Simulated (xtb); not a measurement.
# GFN1-xTB run of C3H5ClGe (SMILES C#C[CH](Cl)[GeH3])

What is the electronic atomisation energy of C3H5ClGe at GFN1-xTB? 

The calculation is run with xtb 6.7.1.

7 further runs of the same task are left out: 7 set aside as unsound or not needed.

### Step 1. The system as given

C3H5ClGe: 10 atoms, total charge 0, spin state singlet. SMILES: `C#C[CH](Cl)[GeH3]`. The shape comes from GFN2-xTB, which is rough for such elements, and wasn't checked as a minimum.

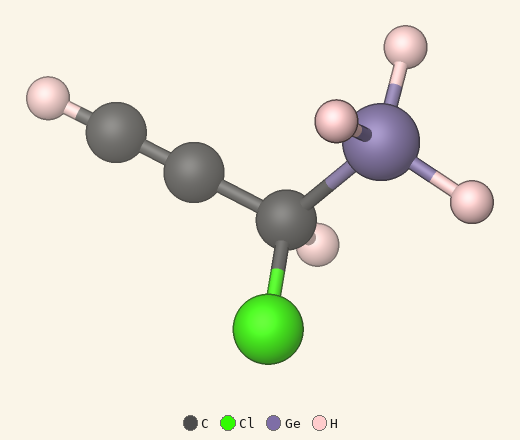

The structure, seen from a chosen angle (carbon dark grey, chlorine green, germanium purple, hydrogen pink).

### Step 2. Energy and gradient at GFN1-xTB

coord reads:

```
$coord
     -3.647832824671     -0.843422563943     -2.720752085191  c
     -1.534816661160     -0.432803974323     -2.017679480524  c
      0.979180488736     -0.014834350078     -1.111725879117  c
      2.781846930800     -2.908534170195     -1.323961020174  cl
      1.189280239272      0.857123078347      2.538544692255  ge
     -5.486498549410     -1.188788910480     -3.375277625717  h
      1.949006833155      1.354385610781     -2.310681516147  h
     -0.217620860512      3.251368283725      3.089702213763  h
      3.911827564282      1.174067943969      3.196490637066  h
      0.075607942246     -1.248579845063      4.035358961048  h
$end
```

Command:

```bash
$ xtb coord --grad --gfn 1 --chrg 0 --parallel 1 > coord.out 2> xtb.err
```

The log of the run:

```text
* xtb version 6.7.1
[...]
          :  # basis functions                  42          :
[...]
          :  # electrons                        28          :
[...]
          :  Hamiltonian                  GFN1-xTB          :
[...]
          :  net charge                          0          :
          :  unpaired electrons                  0          :
[...]
   *** convergence criteria satisfied after 12 iterations ***
[...]
         ::                     SUMMARY                     ::
         :::::::::::::::::::::::::::::::::::::::::::::::::::::
         :: total energy             -14.871066849082 Eh    ::
         :: gradient norm              0.015571415811 Eh/a0 ::
         :: HOMO-LUMO gap              4.998898870820 eV    ::
         ::.................................................::
         :: SCC energy               -15.075074823212 Eh    ::
         :: -> electrostatic           0.019041528473 Eh    ::
         :: repulsion energy           0.207933429057 Eh    ::
         :: dispersion energy         -0.003925454928 Eh    ::
         :: halogen bond corr.         0.000000000000 Eh    ::
         :: add. restraining           0.000000000000 Eh    ::
         :: total charge               0.000000000000 e     ::
         :::::::::::::::::::::::::::::::::::::::::::::::::::::
[...]
        14        2.0000           -0.4344988             -11.8233 (HOMO)
        15                         -0.2507926              -6.8244 (LUMO)
[...]
          | TOTAL ENERGY              -14.871066849082 Eh   |
          | GRADIENT NORM               0.015571415811 Eh/α |
          | HOMO-LUMO GAP               4.998898870820 eV   |
           -------------------------------------------------
[...]
```

Standard error:

```text
normal termination of xtb
```

It took 0.026 s on 1 thread of Arm Neoverse V1, shared host.

### Step 3. The C atom: a single-point energy at GFN1-xTB

coord reads:

```
$coord angs
     0.0000000     0.0000000     0.0000000  C
$end
```

Command:

```bash
$ xtb coord --gfn1 --scc --uhf 2 --parallel 1 | tee xtb.out
```

The log of the run:

```text
* xtb version 6.7.1
[...]
          :  # basis functions                   4          :
[...]
          :  # electrons                         4          :
[...]
          :  Hamiltonian                  GFN1-xTB          :
[...]
          :  net charge                          0          :
          :  unpaired electrons                  2          :
[...]
   *** convergence criteria satisfied after 3 iterations ***
[...]
         ::                     SUMMARY                     ::
         :::::::::::::::::::::::::::::::::::::::::::::::::::::
         :: total energy              -1.739321808014 Eh    ::
         :: gradient norm              0.000000000000 Eh/a0 ::
         :: HOMO-LUMO gap              0.000000000000 eV    ::
         ::.................................................::
         :: SCC energy                -1.739321808014 Eh    ::
         :: -> electrostatic           0.000000000000 Eh    ::
         :: repulsion energy           0.000000000000 Eh    ::
         :: dispersion energy          0.000000000000 Eh    ::
         :: halogen bond corr.         0.000000000000 Eh    ::
         :: add. restraining           0.000000000000 Eh    ::
         :: total charge               0.000000000000 e     ::
         :::::::::::::::::::::::::::::::::::::::::::::::::::::
[...]
         3        0.6667           -0.3694331             -10.0528 (HOMO)
         4        0.6667           -0.3694331             -10.0528 (LUMO)
[...]
          | TOTAL ENERGY               -1.739321808014 Eh   |
          | GRADIENT NORM               0.000000000000 Eh/α |
          | HOMO-LUMO GAP               0.000000000000 eV   |
           -------------------------------------------------
[...]
```

Standard error:

```text
normal termination of xtb
```

It took 0.018 s on 1 thread of Arm Neoverse V1, shared host.

### Step 4. The Cl atom: a single-point energy at GFN1-xTB

coord reads:

```
$coord
      0.000000000000      0.000000000000      0.000000000000  cl
$end
```

Run the same way, it converges to -4.16635 Eh (log not shown).

### Step 5. The Ge atom: a single-point energy at GFN1-xTB

.CHRG reads:

```
0
```

.UHF reads:

```
2
```

start.xyz reads:

```xyz
1
start
Ge     0.00000     0.00000     0.00000
```

Command:

```bash
$ xtb start.xyz --scc --json --gfn 1 | tee out.txt
```

The log of the run:

```text
* xtb version 6.7.1
[...]
          :  # basis functions                  10          :
[...]
          :  # electrons                         4          :
[...]
          :  Hamiltonian                  GFN1-xTB          :
[...]
          :  net charge                          0          :
          :  unpaired electrons                  2          :
[...]
   *** convergence criteria satisfied after 3 iterations ***
[...]
         ::                     SUMMARY                     ::
         :::::::::::::::::::::::::::::::::::::::::::::::::::::
         :: total energy              -1.515451321862 Eh    ::
         :: gradient norm              0.000000000000 Eh/a0 ::
         :: HOMO-LUMO gap              0.000000000000 eV    ::
         ::.................................................::
         :: SCC energy                -1.515451321862 Eh    ::
         :: -> electrostatic           0.000000000000 Eh    ::
         :: repulsion energy           0.000000000000 Eh    ::
         :: dispersion energy          0.000000000000 Eh    ::
         :: halogen bond corr.         0.000000000000 Eh    ::
         :: add. restraining           0.000000000000 Eh    ::
         :: total charge               0.000000000000 e     ::
         :::::::::::::::::::::::::::::::::::::::::::::::::::::
[...]
         3        0.6667           -0.2953101              -8.0358 (HOMO)
         4        0.6667           -0.2953101              -8.0358 (LUMO)
[...]
          | TOTAL ENERGY               -1.515451321862 Eh   |
          | GRADIENT NORM               0.000000000000 Eh/α |
          | HOMO-LUMO GAP               0.000000000000 eV   |
           -------------------------------------------------
[...]
```

Standard error:

```text
normal termination of xtb
```

Run time: 0.018 s. Hardware: 1 thread of Arm Neoverse V1, shared host.

### Step 6. The H atom: a single-point energy at GFN1-xTB

xtb.inp reads:

```
$chrg 0
$spin 1
$end
```

coord reads:

```
$coord
      0.000000000000      0.000000000000      0.000000000000  h
$end
```

Command:

```bash
$ xtb coord -I xtb.inp --sp --json --gfn1 -P 1 > coord.out 2> xtb.err
```

The log of the run:

```text
* xtb version 6.7.1
[...]
          :  # basis functions                   2          :
[...]
          :  # electrons                         1          :
[...]
          :  Hamiltonian                  GFN1-xTB          :
[...]
          :  net charge                          0          :
          :  unpaired electrons                  1          :
[...]
   *** convergence criteria satisfied after 3 iterations ***
[...]
         ::                     SUMMARY                     ::
         :::::::::::::::::::::::::::::::::::::::::::::::::::::
         :: total energy              -0.401429474462 Eh    ::
         :: gradient norm              0.000000000000 Eh/a0 ::
         :: HOMO-LUMO gap              8.751550000000 eV    ::
         ::.................................................::
         :: SCC energy                -0.401429474462 Eh    ::
         :: -> electrostatic           0.000000000000 Eh    ::
         :: repulsion energy           0.000000000000 Eh    ::
         :: dispersion energy          0.000000000000 Eh    ::
         :: halogen bond corr.         0.000000000000 Eh    ::
         :: add. restraining           0.000000000000 Eh    ::
         :: total charge              -0.000000000000 e     ::
         :::::::::::::::::::::::::::::::::::::::::::::::::::::
[...]
         1        1.0000           -0.4014295             -10.9235 (HOMO)
         2                         -0.0798159              -2.1719 (LUMO)
[...]
          | TOTAL ENERGY               -0.401429474462 Eh   |
          | GRADIENT NORM               0.000000000000 Eh/α |
          | HOMO-LUMO GAP               8.751550000000 eV   |
           -------------------------------------------------
[...]
```

Standard error:

```text
normal termination of xtb
```

It took 0.018 s on 1 thread of Arm Neoverse V1, shared host.

### Step 7. What came out

At GFN1-xTB:

```
                            quantity          value
              molecule: total energy   -14.87107 Eh
             molecule: dipole moment         1.48 D
               molecule: HOMO energy      -11.82 eV
               molecule: LUMO energy       -6.82 eV
             molecule: HOMO–LUMO gap        5.00 eV
         molecule: dispersion energy  -10.31 kJ/mol
  molecule: largest force on an atom     0.463 eV/Å
                C atom: total energy    -1.73932 Eh
               C atom: dipole moment         0.00 D
 C atom: HOMO energy (partly filled)      -10.05 eV
                 C atom: LUMO energy      -10.05 eV
               Cl atom: total energy    -4.16635 Eh
              Cl atom: dipole moment         0.00 D
Cl atom: HOMO energy (partly filled)      -12.88 eV
                Cl atom: LUMO energy       -1.19 eV
               Ge atom: total energy    -1.51545 Eh
              Ge atom: dipole moment         0.00 D
Ge atom: HOMO energy (partly filled)       -8.04 eV
                Ge atom: LUMO energy       -8.04 eV
                H atom: total energy    -0.40143 Eh
               H atom: dipole moment         0.00 D
 H atom: HOMO energy (partly filled)      -10.92 eV
       electronic atomisation energy      53.447 eV
```

**Reading.** The method runs without spin polarisation, so open shells lack the exchange term that lowers high spin: such energies come out too high. The largest force (molecule) is 0.46 eV/Å: the shape isn't a stationary point for this species at this level. Taking the molecule apart into free atoms costs 53.45 eV (1233 kcal/mol), before zero-point energy and without spin-orbit coupling. Tight-binding and semi-empirical models aren't fitted to free atoms, so this value can be far from the true one.
